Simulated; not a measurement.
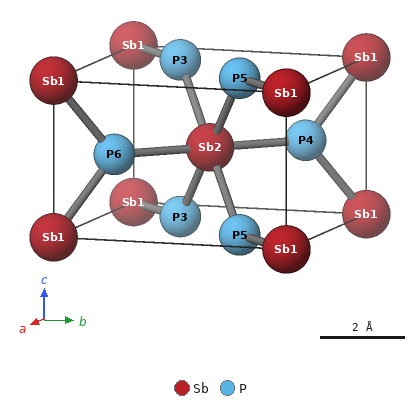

Fig. 1: The input geometry (ball-and-stick view of the cell of the calculation, seen slightly off an axis; atoms are numbered from 1 in the order of the input). Near neighbours in the crystal (not all of them lie inside the picture): Sb has 6 P at 2.50 to 2.55 Å; P has 3 Sb at 2.50 to 2.55 Å.

SbP₂: single-point calculation

System: SbP₂ (P4₂/mnm, 6 atoms in the cell).
Method: DFT PBE, scalar-relativistic, plane waves, PAW, no spin polarisation.

The structure was made by swapping elements on the sites of another compound; it need not be a known phase. It belongs to a series of runs on one base structure; here: rutile type (P4_2/mnm, No. 136). Figures and captions count atoms from 1; the log counts them from 0 in places.

**Log**
```
Engine: dft, x86_64-unknown-linux-gnu
Pseudopotentials: kind: paw
Pseudopotential: Sb, paw, valence charge 15, recommended cutoff 420 eV (normal), Sb.paw
Pseudopotential: P, paw, valence charge 5, recommended cutoff 420 eV (normal), P.paw
Functional definition: PBE
  parameter kappa = 0.804
  parameter beta = 0.06672455060314922
  exchange = pbe_x(kappa = kappa, mu = beta*pi^2/3)
  correlation = pbe_c(beta = beta)
Crystal: 6 atoms, lattice volume = 132.515 Å³
Basis set: ecut = 420 eV, 2609 PW (Γ), exchange–correlation on 80×80×54 points (8 copies of the dense FFT grid, shifted against one another)
Bands: 31, of which v1, the nominal top of the filled ones, is band 25 counted from 1 (24 counted from 0)
Symmetry: 16 space group operations
Space group: P42/mnm (ITA 136), of the structure as read, at distance tolerance 5.1e-5 Å
k-points: 24 of 96
Non-local potential: Sb, projectors of the file, l = 0: 2, l = 1: 2, l = 2: 2, l = 3: 2
Non-local potential: P, projectors of the file, l = 0: 2, l = 1: 2, l = 2: 2
PAW form: soft (Blöchl's): semilocal exchange-correlation on the pseudo side does not see the compensation charge
PAW one-centre angular grid: Sb, 590 points (default); XC on 64 Gauss nodes
PAW one-centre angular grid: P, 110 points (default); XC on 64 Gauss nodes
Initial density: superposition of atomic densities (neutral atoms: chi_scale 0, normalization atom), corrected by the library's trained network
Initial wavefunctions: pseudopotential atomic-orbital guess
Functional: x = pbe(κ = 0.804, μ = 0.2195149727645171), c = pbe(β = 0.06672455060314922)
SCF iter   1: F=—  HF=-15986.094166 eV  |F-HF|=—  |Δ(HF+E_count)|=         —  Δρ=4.45e-3  dr2=2.96e-2  ethr=1.77e-3  ⟨swp⟩=9.0  Hψ=3952  notcnv=0
preconditioner: auto → Kerker (q_TF=auto, 2.319 Å⁻¹)  [metal: Δε(μ)=0.042 eV  Ē_g=8.093 eV  σ=0.100 eV  W_gap=0.23  n_scr=30 (ndim 8)  ℏωp=17.7 eV  f_vac=0.000  D(μ)=4.21/eV (n_scr^D=38)]
SCF iter   2: F=—  HF=-15986.087757 eV  |F-HF|=—  |Δ(HF+E_count)|=   6.41e-3  Δρ=2.52e-3  dr2=1.02e-2  ethr=5.92e-5  ⟨swp⟩=2.7  Hψ=1440  notcnv=0  defer=1
SCF iter   3: F=—  HF=-15986.085372 eV  |F-HF|=—  |Δ(HF+E_count)|=   2.38e-3  Δρ=6.52e-4  dr2=4.39e-4  ethr=2.04e-5  ⟨swp⟩=2.5  Hψ=1296  notcnv=0  defer=1
SCF iter   4: F=—  HF=-15986.085154 eV  |F-HF|=—  |Δ(HF+E_count)|=   2.18e-4  Δρ=2.73e-4  dr2=9.83e-5  ethr=8.78e-7  ⟨swp⟩=2.1  Hψ=1295  notcnv=0  defer=1
SCF iter   5: F=—  HF=-15986.085137 eV  |F-HF|=—  |Δ(HF+E_count)|=   1.73e-5  Δρ=6.91e-5  dr2=5.57e-6  ethr=1.97e-7  ⟨swp⟩=2.0  Hψ=1299  notcnv=0  defer=1
SCF iter   6: F=—  HF=-15986.085138 eV  |F-HF|=—  |Δ(HF+E_count)|=   1.53e-6  Δρ=1.75e-5  dr2=4.69e-7  ethr=1.11e-8  ⟨swp⟩=2.5  Hψ=1105  notcnv=0  defer=1
SCF iter   7: F=-15986.085138 eV  HF=-15986.085138 eV  |F-HF|=1.27e-8  |Δ(HF+E_count)|=   7.04e-8  Δρ=4.80e-6  dr2=3.89e-8  ethr=2.00e-10  ⟨swp⟩=11.2  Hψ=4034  notcnv=0
SCF 1 converged in 7 iterations: F = -15986.085138 eV  dr2 = 3.89e-8
  greatest PAW one-centre occupation: 0.996 electrons in one spin orbital (limit 2), on the Sb atom at site 0 (counted from 0), in its partial waves of l = 2
```

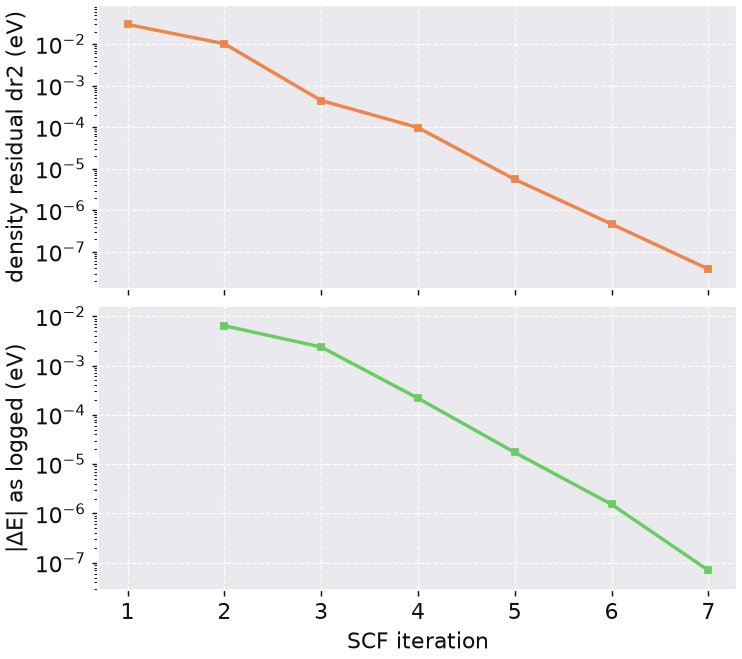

Fig. 2: Convergence of the self-consistent field: density residual dr2 and size of the energy change against the SCF iteration. The residual falls at every step.

```
SCF converged after 7 iterations
Free energy (F): -15986.085138 eV
Harris-Foulkes:  -15986.085138 eV  (|F-HF|=1.27e-8)
Internal energy: -15986.063453 eV  (E = F + TS)
E sigma→0 (E₀):  -15986.074296 eV
Entropy (-TS):   -0.021685 eV (-3.614 meV/atom)
Fermi energy:    8.398041 eV
--- Per-component energies (eV) ---
  E_band       = -345.766207
  E_kinetic    = 699.498654
  E_local      = -4047.017707  (includes V_loc(G=0)·N_el)
  E_nonlocal   = 870.031469
  E_hartree    = 1799.211854
  E_xc         = -522.162628
  E_vxc        = -435.057094  (∫ρ·V_xc dr)
  E_paw        = -11436.007738  (= ΣΔE_a)
  E_vpaw       = -1031.644779  (= ΣTr[D̂ρ^β])
  E_aug_tail   = 0.000010  (compensation charges beyond the density's cutoff)
  E_ewald      = -3349.617367
  E_smearing   = -0.021685  (= −TS)
  E_closure    = -0.000000  (closes the sum)
  Σ components = -15986.085138   (vs F -15986.085138, Δ=0.00e0)
--- Forces (eV/Å), atoms counted from 1 ---
  atom   1  Sb     0.00000000    -0.00000000     0.00000000
  atom   2  Sb     0.00000000     0.00000000     0.00000000
  atom   3  P     -0.46391837    -0.46391837     0.00000000
  atom   4  P      0.46391837    -0.46391837     0.00000000
  atom   5  P      0.46391837     0.46391837     0.00000000
  atom   6  P     -0.46391837     0.46391837     0.00000000
  max |Σ_I F_I| component: 1.11e-16 eV/Å
--- Stress (GPa, compression-positive) ---
       10.190343       0.000000       0.000000
        0.000000      10.190343       0.000000
        0.000000       0.000000      12.234817
  P = ⅓ Tr σ = 10.8718 GPa (108.718 kbar)
--- Band table (eV; the first three rows and the last of 24) ---
  k-point 0: bands = ["-21.3543", "-21.3468", "-21.3100", "-21.3100", "-21.2832", "-21.2806", "-21.2796", "-21.2795", "-21.2795", "-21.2776", "-6.0145", "-3.8866", "-2.1802", "-2.1802", "0.4994", "3.4261", "3.4261", "4.0340", "4.8496", "4.9235", "5.7290", "7.2138", "7.8988", "7.8988", "8.7797", "8.8673", "8.8673", "9.9271", "10.7259", "10.7259", "11.5240"]
  k-point 1: bands = ["-21.3500", "-21.3433", "-21.3133", "-21.3133", "-21.2811", "-21.2811", "-21.2793", "-21.2792", "-21.2776", "-21.2774", "-5.7466", "-3.6040", "-1.9807", "-1.9807", "-0.2685", "3.1538", "3.6175", "3.6175", "3.8732", "5.1549", "5.3048", "6.2694", "6.2694", "8.8275", "8.8275", "8.9564", "9.4388", "10.2334", "11.4177", "12.1968", "12.1968"]
  k-point 2: bands = ["-21.3420", "-21.3378", "-21.3200", "-21.3200", "-21.2842", "-21.2842", "-21.2785", "-21.2776", "-21.2705", "-21.2697", "-4.9496", "-2.7652", "-1.9436", "-1.4952", "-1.4952", "0.6891", "3.7428", "3.7428", "4.1560", "4.9359", "4.9359", "5.3070", "5.8358", "7.8675", "7.8675", "8.2384", "8.8519", "10.5017", "13.3906", "13.3906", "13.6658"]
  k-point 23: bands = ["-21.3371", "-21.3371", "-21.3233", "-21.3233", "-21.2857", "-21.2857", "-21.2778", "-21.2778", "-21.2655", "-21.2655", "-3.3221", "-3.3221", "-1.7648", "-1.7648", "-1.3687", "-1.3687", "2.7545", "2.7545", "5.3657", "5.3657", "5.4668", "5.4668", "7.6439", "7.6439", "8.3649", "8.3649", "9.1168", "9.1168", "12.3495", "12.3495", "13.5281"]
```

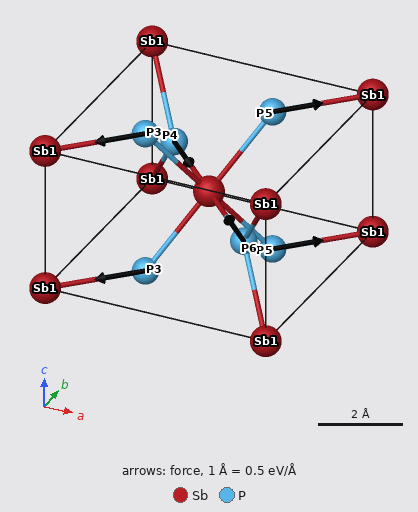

Fig. 3: Forces on the atoms as black arrows (ball-and-stick view of the cell of the calculation, seen at an oblique angle; atoms are numbered from 1 in the order of the input). The largest act on all 4 P atoms (0.66 eV/Å). The geometry is not a stationary point of this energy.

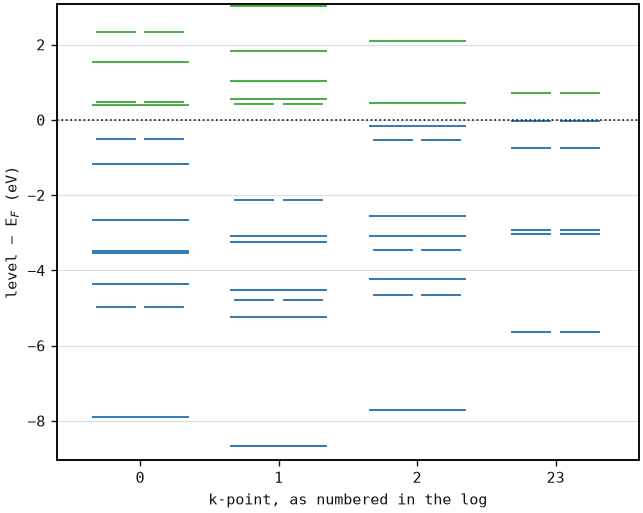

Fig. 4: Kohn–Sham levels near the Fermi level (dotted) at the few k-points that the log prints; levels within 0.02 eV of each other stand side by side. The system is metallic on the full mesh.

The run was set up as follows.

**The input**
```yaml
crystal:
  lattice:
    - [5.9034170826, 0.0, 0.0]
    - [0.0, 5.9034170826, 0.0]
    - [0.0, 0.0, 3.802396854]
  atoms:
    - { symbol: Sb, position: [0.0, 0.0, 0.0] }
    - { symbol: Sb, position: [0.5, 0.5, 0.5] }
    - { symbol: P, position: [0.306, 0.306, 0.0] }
    - { symbol: P, position: [0.194, 0.806, 0.5] }
    - { symbol: P, position: [0.694, 0.694, 0.0] }
    - { symbol: P, position: [0.806, 0.194, 0.5] }
basis:
  ecutwfc: 420
kpoints:
  mp_grid: { grid: [4, 4, 6] }
hamiltonian:
  xc: pbe
scf:
  occupations: { method: gaussian, width: 0.1 }
  lower_state_search: "off"
output:
  forces: true
  stress: true
  eigenvalues: true
```

Run as:
```bash
dft run input.yaml --threads 1 --pin off --max-ram 2560MiB --backend cpu --events-out ev --progress --plain --runs-dir out
```

**Summary**

| quantity | value |
| --- | --- |
| outcome | converged |
| space group (tolerance 0.01 Å) | P4₂/mnm (136) |
| electrons treated | 50 |
| free energy | −15986.0851 eV |
| Fermi energy | 8.398 eV |
| gap on the k-point mesh | none (metallic) |
| pressure | 10.87 GPa |
| largest force (length of the vector) | 0.656 eV/Å |
| hardware | 1 thread of Intel Xeon (Granite Rapids), 192 GiB of memory available, shared host |
| wall time | 3.3 s |
| peak memory | 0.43 GiB |

**Notes**

The cell is under a pressure of 10.9 GPa at this level, so it is not at its equilibrium volume.
